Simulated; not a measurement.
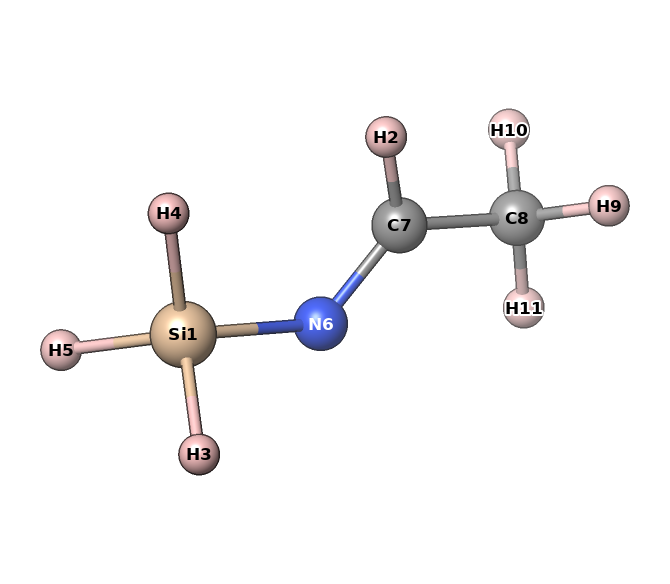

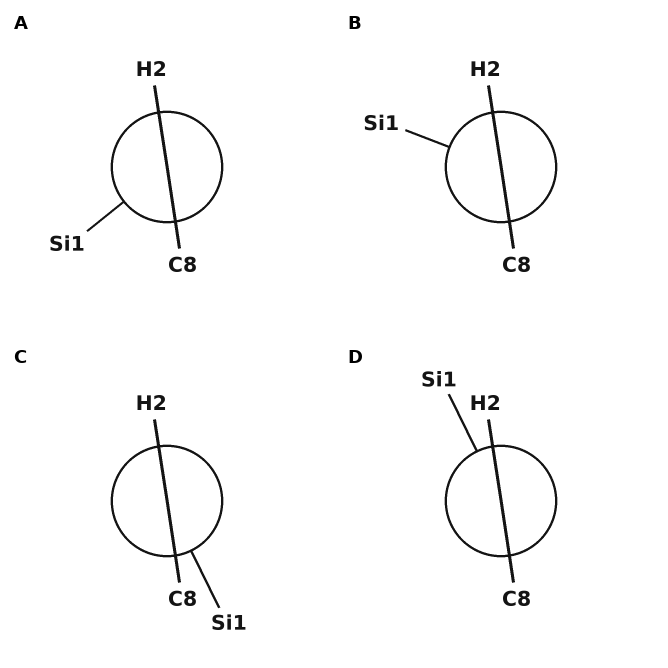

Depth is shown by fading: the farther an atom, the more it takes the colour of the background. Bonds that would overlap in a projection are set slightly apart. The computed structure is the end point of a PBE0-D4/def2-TZVP optimisation.

**Which Newman projection shows the view along C7–N6, with C7 in front?**

D. The torsion angle C8–C7–N6–Si1 is 180°, antiperiplanar (anti).

The PBE0-D4/def2-TZVP run behind this (11 atoms in its input) took 30 s (wall time) on 4 threads of Arm Neoverse V2. The host was shared, so the time is rough. The program was a development build.
